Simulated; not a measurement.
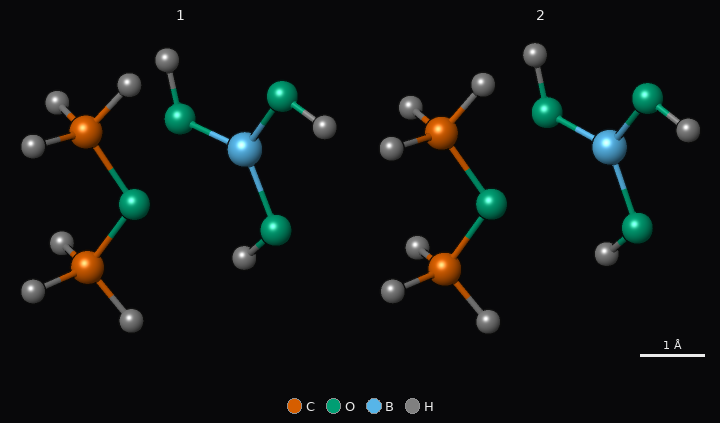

Two geometries of C2H9BO4, drawn at one scale. One is the start of a relaxation, the other its converged end. A ball-and-stick model, seen at a tilt.

Method: RKS PBE0-D4/def2-TZVP. Set-up: force threshold 0.005 eV/Å; at most 150 steps.

### Which geometry has the lower energy?

Structure 2 is the relaxed one. The start comes from PBE-D4/def2-SVP. The largest move after the best rigid fit is that of an O atom, 0.15 Å. Largest moves by element: O 0.15 Å, H 0.15 Å, B 0.10 Å, C 0.08 Å. Near-neighbour distances that change, for instance: C–H 1.117 → 1.099 Å, H–O 0.973 → 0.959 Å, B–O 1.379 → 1.368 Å, C–O 1.408 → 1.400 Å. The energy falls by 6.65 kJ/mol in 10 geometry steps. The largest force component goes from 0.68 to 0.0045 eV/Å. The forces were under the threshold at step 5 (counted from 0), but the run went on from there. The run took 35 s on 4 threads of Intel Xeon 6975P-C (shared host).

Limits of the set-up: the start holds two separate molecules, 2.6 Å apart at their closest, whose relative position is a soft coordinate.
